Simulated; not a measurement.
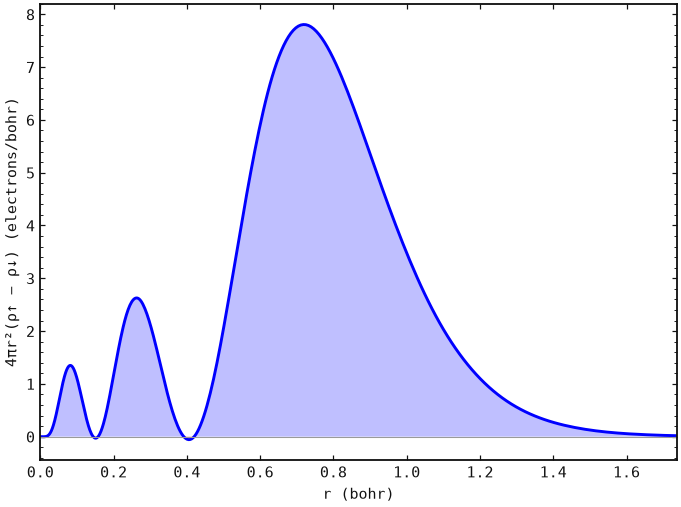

System: the plutonium ion Pu²²⁺, configuration [Xe] 4f14 5d4 (high spin). The calculation used the in-house radial solver at this level: scalar-relativistic Kohn-Sham, BLYP, spin-polarised, spherical densities, finite nucleus.

The plot shows the radial spin density.

### What does the plot show?

The curve integrates to 4 unpaired electrons, held by 5d (+4). Its largest value, 7.81 electrons/bohr, lies near r = 0.72 bohr. Regions of the opposite sign are negligible.

The run behind this took 0.29 s (wall time) on one thread (processor not recorded).
